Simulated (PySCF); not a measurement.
# Geometry relaxation of C₇H₁₁F₂N

C₇H₁₁F₂N, computed with PBE0-D3(BJ)/def2-SVP geometry optimisation, gas phase (PySCF 2.14.0).

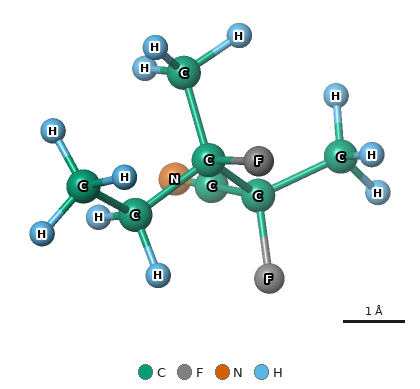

Figure 1. The structure as given in the input (ball-and-stick view, seen at a tilt).

### The input
```
{"job": {"xc": "PBE0", "basis": "def2-SVP", "d3": "d3bj", "grid": 1, "shake": 0.01, "kind": "geom"}, "charge": 0, "multiplicity": 1}
C      2.621630    -0.574400    -0.016790
C      1.300960    -0.187460    -0.739480
C      0.147700     0.196320     0.207870
C     -0.142570    -0.893850     1.216460
F      0.563060     1.310470     0.930530
C     -1.092450     0.623700    -0.606540
C     -2.155960     1.309720     0.229990
F     -0.675240     1.511620    -1.604730
C     -1.648810    -0.551130    -1.239130
N     -2.102840    -1.477010    -1.754390
H      2.870670     0.233400     0.686530
H      2.514300    -1.486530     0.525610
H      3.369860    -0.647120    -0.761250
H      0.950310    -1.012520    -1.350310
H      1.491550     0.662020    -1.388730
H     -0.973720    -0.556180     1.890490
H     -0.483170    -1.789410     0.701720
H      0.688990    -1.103870     1.834120
H     -1.708310     2.085260     0.832870
H     -2.918650     1.769500    -0.436420
H     -2.688480     0.599720     0.864590
```

The first line tells a small driver script what to run in PySCF; the rest is the geometry in Å.

Hardware: 1 CPU thread, shared host.

Run as:
```bash
OMP_NUM_THREADS=1 python <driver script> task.json out
```

### What the program printed
```
step   0  E = -526.82659897  max force = 0.045186
step   1  E = -526.83213636  max force = 0.009029
step   2  E = -526.83401310  max force = 0.003068
step   3  E = -526.83419283  max force = 0.001771
step   4  E = -526.83424825  max force = 0.000427
step   5  E = -526.83428916  max force = 0.000972
step   6  E = -526.83430638  max force = 0.000933
step   7  E = -526.83431887  max force = 0.000323
optimisation converged
```

### Trajectory as extended XYZ (Å, eV, eV/Å), 5 of the 8 frames kept, from step=0 to step=7
```
21
Properties=species:S:1:pos:R:3:forces:R:3 step=0 energy=-14335.68195
C     2.6216   -0.5744   -0.0168   -2.0953   1.6233   0.0243
C     1.3010   -0.1875   -0.7395    0.3519  -0.0422   1.1358
C     0.1477    0.1963    0.2079    1.2777  -0.0683   0.1360
C    -0.1426   -0.8939    1.2165   -2.3235   0.8961  -0.3351
F     0.5631    1.3105    0.9305   -0.1748   0.1068  -0.1412
C    -1.0924    0.6237   -0.6065    0.3338   0.9412   0.1741
C    -2.1560    1.3097    0.2300   -0.6525   0.0976  -0.7165
F    -0.6752    1.5116   -1.6047   -0.2590  -0.4643   0.5392
C    -1.6488   -0.5511   -1.2391   -0.2102  -0.2696  -0.5783
N    -2.1028   -1.4770   -1.7544   -0.1854  -0.3879  -0.1465
H     2.8707    0.2334    0.6865    0.1779  -0.0607  -0.0025
H     2.5143   -1.4865    0.5256    0.0687  -1.0673   0.5230
H     3.3699   -0.6471   -0.7612    1.2648  -0.2620  -0.8586
H     0.9503   -1.0125   -1.3503   -0.1086  -0.4202  -0.4550
H     1.4915    0.6620   -1.3887   -0.0179   0.3149  -0.3052
H    -0.9737   -0.5562    1.8905    0.5108  -0.2677  -0.3576
H    -0.4832   -1.7894    0.7017   -0.0052  -0.4467  -0.0610
H     0.6890   -1.1039    1.8341    1.3169  -0.2590   0.7020
H    -1.7083    2.0853    0.8329    0.3254   0.4223   0.3556
H    -2.9186    1.7695   -0.4364    0.3898  -0.1997   0.1512
H    -2.6885    0.5997    0.8646    0.0148  -0.1868   0.2163
21
Properties=species:S:1:pos:R:3:forces:R:3 step=2 energy=-14335.88370
C     2.5601   -0.1327   -0.6995   -0.0276   0.0046   0.0213
C     1.0897    0.0876   -1.0232    0.1351  -0.0023  -0.0353
C     0.1923    0.1723    0.2063   -0.1313  -0.0416  -0.0951
C     0.2150   -1.0756    1.0665    0.0038  -0.0241   0.1115
F     0.6286    1.2384    0.9756    0.0107   0.0292   0.0983
C    -1.2563    0.5580   -0.2275    0.0591  -0.1578   0.1262
C    -2.1733    0.9141    0.9319    0.0243   0.0697  -0.0358
F    -1.1614    1.6645   -1.0370   -0.0704   0.1076  -0.0804
C    -1.8375   -0.5407   -1.0252   -0.0420  -0.0028   0.0511
N    -2.3088   -1.4164   -1.6153    0.0141   0.0078  -0.0205
H     2.9338    0.6566   -0.0305   -0.0102  -0.0013  -0.0138
H     2.7340   -1.1012   -0.2070    0.0171  -0.0087  -0.0218
H     3.1693   -0.1172   -1.6160   -0.0501   0.0146   0.0216
H     0.7125   -0.7176   -1.6747   -0.0041  -0.0047   0.0120
H     0.9609    1.0281   -1.5793    0.0360  -0.0295   0.0140
H    -0.4657   -0.9870    1.9240   -0.0347   0.0330  -0.0210
H    -0.0658   -1.9655    0.4861    0.0000   0.0083  -0.0125
H     1.2221   -1.2284    1.4785    0.0085   0.0229  -0.0934
H    -1.6803    1.6864    1.5363    0.0005  -0.0066   0.0088
H    -3.1138    1.3119    0.5286    0.0022   0.0171  -0.0127
H    -2.4100    0.0473    1.5613    0.0590  -0.0352  -0.0224
21
Properties=species:S:1:pos:R:3:forces:R:3 step=4 energy=-14335.89010
C     2.5611   -0.1318   -0.6894    0.0008  -0.0036   0.0113
C     1.0952    0.0848   -1.0232   -0.0118   0.0219   0.0209
C     0.1843    0.1655    0.1984   -0.0077   0.0078  -0.0186
C     0.2048   -1.0853    1.0543   -0.0023  -0.0021  -0.0214
F     0.6231    1.2233    0.9836   -0.0005   0.0025   0.0155
C    -1.2609    0.5548   -0.2292    0.0193   0.0112  -0.0180
C    -2.1577    0.9315    0.9362    0.0026   0.0081  -0.0012
F    -1.1781    1.6532   -1.0590   -0.0017  -0.0164  -0.0040
C    -1.8590   -0.5488   -1.0061   -0.0119  -0.0117   0.0169
N    -2.3376   -1.4256   -1.5887    0.0061   0.0082  -0.0087
H     2.9249    0.6532   -0.0105   -0.0026  -0.0039   0.0023
H     2.7466   -1.1065   -0.2140   -0.0032  -0.0073  -0.0070
H     3.1673   -0.0951   -1.6051    0.0205   0.0078  -0.0124
H     0.7219   -0.7165   -1.6816   -0.0029  -0.0060   0.0014
H     0.9756    1.0282   -1.5745   -0.0024  -0.0027  -0.0123
H    -0.4695   -0.9906    1.9157    0.0118   0.0000   0.0098
H    -0.0851   -1.9703    0.4707   -0.0106   0.0007   0.0053
H     1.2209   -1.2388    1.4396    0.0024  -0.0135   0.0071
H    -1.6527    1.7054    1.5278    0.0019  -0.0021   0.0010
H    -3.1031    1.3279    0.5430   -0.0027  -0.0065   0.0041
H    -2.3764    0.0645    1.5722   -0.0052   0.0075   0.0081
21
Properties=species:S:1:pos:R:3:forces:R:3 step=5 energy=-14335.89121
C     2.5604   -0.1331   -0.6903    0.0001  -0.0103  -0.0203
C     1.0942    0.0877   -1.0238    0.0090   0.0086  -0.0059
C     0.1828    0.1617    0.1971    0.0462   0.0013   0.0500
C     0.2012   -1.0949    1.0468    0.0102   0.0110  -0.0442
F     0.6258    1.2134    0.9908   -0.0190  -0.0176  -0.0135
C    -1.2607    0.5538   -0.2274   -0.0255   0.0324  -0.0245
C    -2.1500    0.9473    0.9388    0.0069   0.0005  -0.0083
F    -1.1796    1.6418   -1.0719    0.0006  -0.0124   0.0160
C    -1.8659   -0.5550   -0.9911   -0.0078  -0.0093   0.0073
N    -2.3463   -1.4333   -1.5696   -0.0034   0.0014  -0.0053
H     2.9209    0.6420    0.0011    0.0018  -0.0019   0.0139
H     2.7455   -1.1157   -0.2309   -0.0016   0.0033  -0.0039
H     3.1707   -0.0802   -1.6037   -0.0087   0.0025   0.0095
H     0.7197   -0.7092   -1.6874    0.0024   0.0002   0.0037
H     0.9766    1.0343   -1.5702   -0.0032  -0.0083  -0.0032
H    -0.4624   -0.9984    1.9160    0.0000   0.0063   0.0157
H    -0.1041   -1.9739    0.4622   -0.0087   0.0006   0.0023
H     1.2198   -1.2616    1.4200   -0.0013  -0.0042   0.0066
H    -1.6393    1.7263    1.5184    0.0012   0.0045  -0.0040
H    -3.0977    1.3403    0.5475    0.0035  -0.0049   0.0004
H    -2.3662    0.0894    1.5876   -0.0023  -0.0038   0.0077
21
Properties=species:S:1:pos:R:3:forces:R:3 step=7 energy=-14335.89202
C     2.5585   -0.1434   -0.6958   -0.0001  -0.0010  -0.0059
C     1.0936    0.0893   -1.0263    0.0029  -0.0067  -0.0070
C     0.1845    0.1585    0.1966    0.0108   0.0038   0.0166
C     0.1983   -1.1026    1.0384    0.0029   0.0018   0.0035
F     0.6315    1.2032    0.9960   -0.0057  -0.0046  -0.0102
C    -1.2601    0.5563   -0.2243   -0.0131   0.0000  -0.0028
C    -2.1385    0.9663    0.9443   -0.0023  -0.0056  -0.0001
F    -1.1794    1.6349   -1.0798    0.0039   0.0046   0.0067
C    -1.8775   -0.5560   -0.9738    0.0067   0.0062  -0.0080
N    -2.3659   -1.4331   -1.5475   -0.0054  -0.0010   0.0040
H     2.9197    0.6126    0.0163   -0.0001  -0.0022   0.0033
H     2.7393   -1.1377   -0.2607    0.0011  -0.0009  -0.0017
H     3.1710   -0.0692   -1.6060   -0.0046   0.0007   0.0036
H     0.7141   -0.7005   -1.6955   -0.0012   0.0003   0.0022
H     0.9793    1.0400   -1.5660    0.0019  -0.0008   0.0015
H    -0.4494   -0.9981    1.9192   -0.0007   0.0016   0.0000
H    -0.1316   -1.9742    0.4561   -0.0008   0.0004  -0.0009
H     1.2190   -1.2883    1.3969    0.0001   0.0004  -0.0035
H    -1.6224    1.7539    1.5071   -0.0012   0.0041  -0.0030
H    -3.0902    1.3525    0.5563    0.0005  -0.0003   0.0011
H    -2.3483    0.1183    1.6085    0.0043  -0.0009   0.0006
```

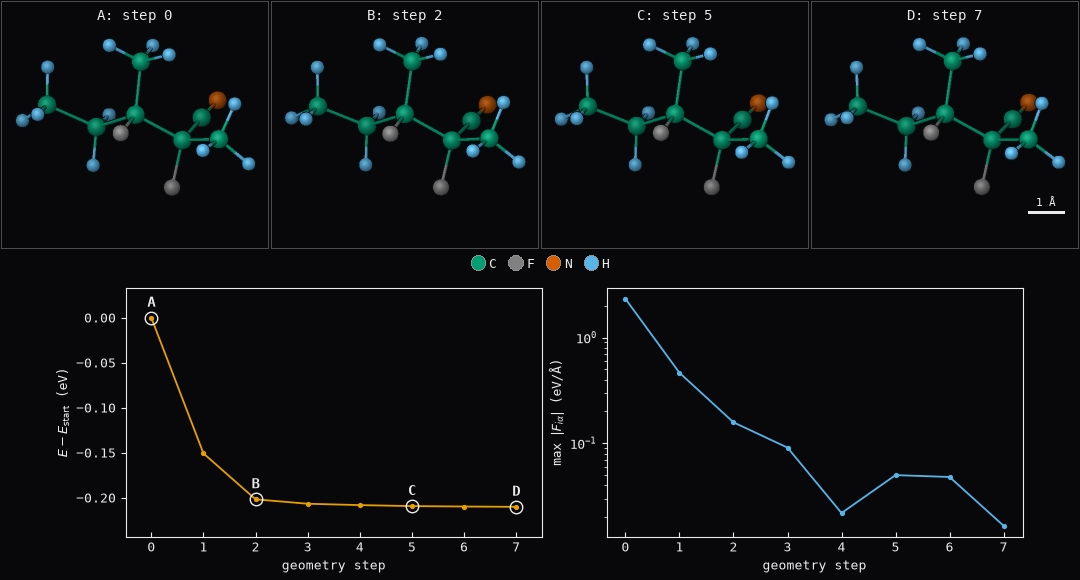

Figure 2. Frames of the relaxation (ball-and-stick view, seen at a tilt) above the curves, on which the letters mark them (steps are counted from 0).

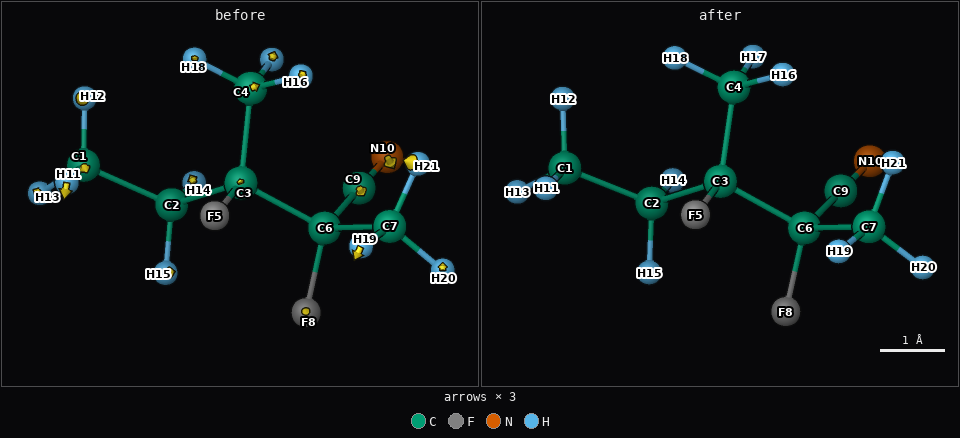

Figure 3. Before (left) and after (right) the relaxation, at one scale (ball-and-stick view, seen at a tilt). The yellow arrows give the displacements, magnified 3 times. The energy falls by 0.210 eV in 7 geometry steps. The largest force component goes from 2.3 to 0.017 eV/Å. The largest move after the best rigid fit is that of H21, 0.12 Å. By element the largest moves are H 0.12 Å, N 0.09 Å, C 0.07 Å, F 0.04 Å. Among the contacts that change: C1–H13 1.058 → 1.100 Å, C1–C2 1.554 → 1.520 Å, C1–H12 1.067 → 1.100 Å, C6–C9 1.446 → 1.477 Å. Among the angles that change: H12–C1–H13 111.7° → 107.3°, C2–C1–H13 106.9° → 110.3°, C3–C4–H18 112.4° → 109.3°. (Atoms are counted from 1 in the order of the input.)

### Results in brief

| quantity | value |
| --- | --- |
| outcome | converged |
| total energy | −526.834319 hartree |
| dipole moment | 2.35 D |
| point group | C1 |
| wall time | 6.1 min |
| peak memory | 0.86 GiB |

Hardware used: one thread of Intel Xeon at 2.5 GHz. The machine was shared with other jobs.
